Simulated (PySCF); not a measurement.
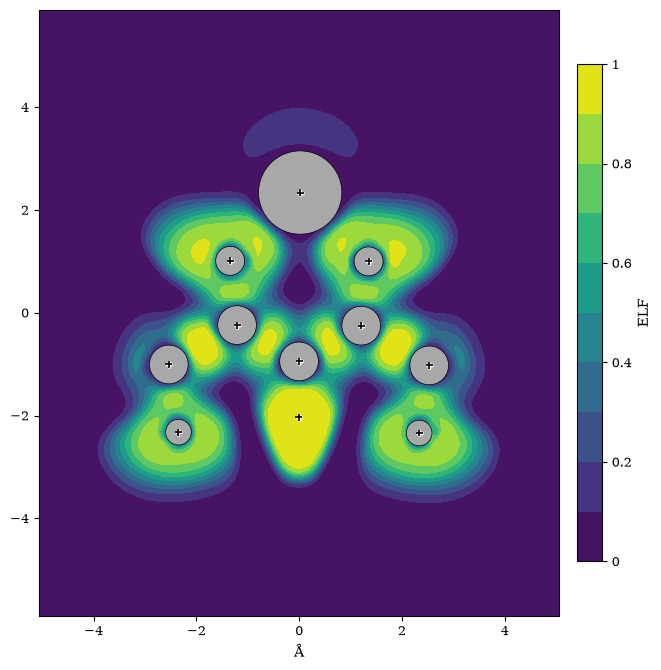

The electron localisation function on a plane through atoms (crosses mark nuclei in the plane; grey discs cover the cores).

These are results of PBE0/pcSseg-1 Al:pcSseg-2, SCF density, gas phase, non-relativistic (PySCF), not measurements.

Candidates:
A. C₇H₇AlF₆O₂ (SMILES [CH3][Al]1([CH3])[O]C(=CC(=[O]->1)C(F)(F)F)C(F)(F)F)
B. C₆H₁₅Al (SMILES [CH3][Al]([CH3])[C](C)(C)C)

Q: Which system is this?

A: Candidate A: C₇H₇AlF₆O₂ on the plane of atoms C11, C16 and H23, which holds Al, O, C, F and H. C–O (1.26 Å): the ELF peaks at about 0.85 between the atoms, as expected for a short, strongly polar bond. C–F (1.33 Å): the ELF peaks at about 0.85 between the atoms, as expected for a polar covalent bond.

Time and hardware: of two timed runs behind this (PBE0/pcSseg-1 Al:pcSseg-2 NMR shielding; inputs of 22 to 23 atoms), the shorter needed 19 s of wall time and the longer 63 s, on 2 threads of AMD EPYC 9R45. The hosts were shared, so the times are rough.
